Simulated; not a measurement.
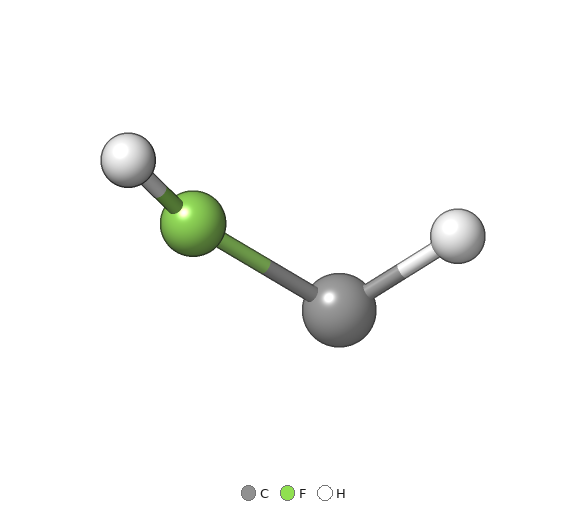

Starting geometry of the run.

Input:

```yaml
crystal:
  periodic: [false, false, false]
  atoms:
    - {symbol: C, position_ang: [0.045582, -0.094376, -0.409206]}
    - {symbol: F, position_ang: [0.947994, 0.720265, 0.455982]}
    - {symbol: H, position_ang: [1.435838, 1.054970, 1.147416]}
    - {symbol: H, position_ang: [-0.055464, -1.029555, 0.191048]}
basis:
  gaussian: {orbitals: def2-SVPD}
total_charge: -1
hamiltonian: {xc: pbe, dispersion: d4}
relax: {f_tol: 0.03, max_steps: 250}
```

Command:

```sh
dft run in.yaml --threads 2 --pin off --events-out ev --progress --plain --max-ram 4352MiB
```

Result (its end):

```
mean field -3774.37092724 eV, -138.7055732154 hartree, gradient 1.4e-5 eV, S^2 0.000000; 2 other end points of the search recorded, 0 dependent functions left out
the calculation of the forces begins
reference -3774.37097165 eV, -138.7055748476 hartree; 9, 9 occupied and 50, 50 virtual orbitals, 482 factors
Total energy: -3774.39113847 eV, -138.7063159646 hartree
Atom 0 at    -0.856610    -1.227468    -1.886288 Å, force    -0.011157    -0.016901    -0.009996 eV/Å
Atom 1 at    -0.027208    -0.199315    -1.461042 Å, force    -0.002491     0.002894    -0.015180 eV/Å
Atom 2 at     4.179005     3.927113     5.659741 Å, force     0.015346     0.014921     0.024965 eV/Å
Atom 3 at    -0.921237    -1.849026    -0.927172 Å, force    -0.001698    -0.000914     0.000210 eV/Å
Dipole moment:    -1.944359    -2.052801    -3.039531 e Å
```

Run time: the run behind this (4 atoms in its input) took 36 s on 2 threads of Arm Neoverse N1. The host was shared, and the program was a development build.
